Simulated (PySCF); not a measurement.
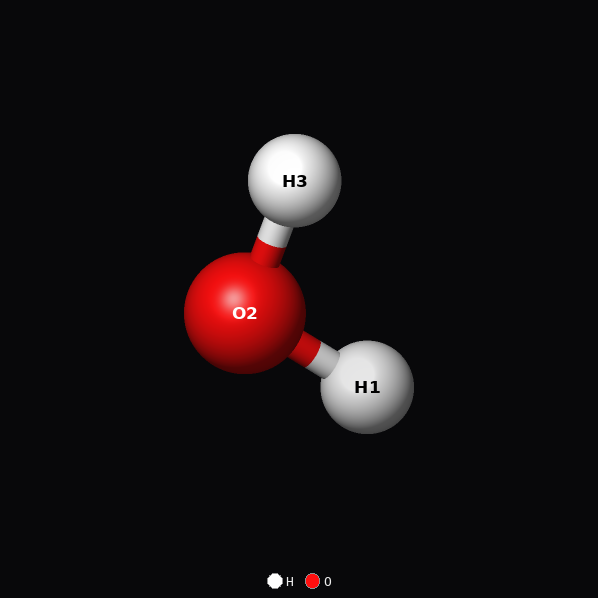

Atoms carry their numbers in the input. Computed geometry: PBE0-D4/def2-TZVP optimisation. No frequency run is at hand to confirm it as a minimum.

List the bonds and their lengths.

```csv
bond,length (Å)
H1–O2,0.960
O2–H3,0.960
```

Time and hardware: the PBE0-D4/def2-TZVP relaxation behind this (3 atoms in its input) needed 1.9 s of wall time on 4 threads of Arm Neoverse V2. The host was shared with other jobs, which can slow a run.
